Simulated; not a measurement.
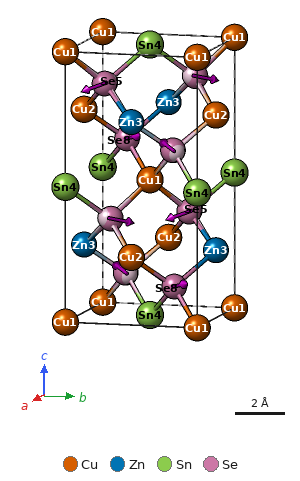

A relaxation of crystalline ZnCu$_{2}$SnSe$_{4}$ (built on the kesterite type). The starting structure is drawn faded, the final one solid; purple arrows show the displacements, magnified 10 times.

A ball-and-stick model of the conventional cell (2 times the calculation's cell), seen slightly off an axis. Lengths and directions refer to the drawn axes.

Level of theory: DFT, PBEsol, plane waves, PAW. (plane-wave cutoff 420 eV; k-point mesh 6 × 6 × 6; occupations fermi dirac; smearing width 0.03 eV; no spin polarisation; cell and atoms relaxed; force threshold 0.01 eV/Å; at most 120 steps)

### Which element moves most?

Selenium: up to 0.13 Å, against 0.00 Å for zinc.

### What happened in the run?

The energy falls by 41.9 meV per atom in 3 accepted moves (4 points after the start). Largest force component: 0.9 eV/Å at the start, 0.0052 eV/Å at the end. The pressure goes from 1.48 to −0.01 GPa. At 1 point the geometry stayed and the basis and grid were re-selected for the new cell (energy shift of less than 0.05 meV per atom at most each time). The largest moves relative to the cell, 0.13 Å, are those of Se atoms. Zn and Cu and Sn stay in place. The drawn cell changes as follows: a = b 5.657 → 5.661 Å (+0.1 %), c 11.315 → 11.308 Å (−0.1 %); the volume changes by +0.1 %. Near-neighbour distances that change, for instance: Se–Sn 2.470 → 2.592 Å, Cu–Se 2.470 → 2.388 Å, Cu–Se 2.397 → 2.383 Å, Se–Zn 2.463 → 2.450 Å. Bond angles that change, for instance: Se–Cu–Se 108.2° → 103.5°, Cu–Se–Sn 110.5° → 107.0°, Cu–Se–Cu 110.5° → 114.0°. The space group stays I-4 (No. 82). The run took 66 s on 4 threads of Arm Neoverse V2 (shared host), peak memory 0.87 GiB.
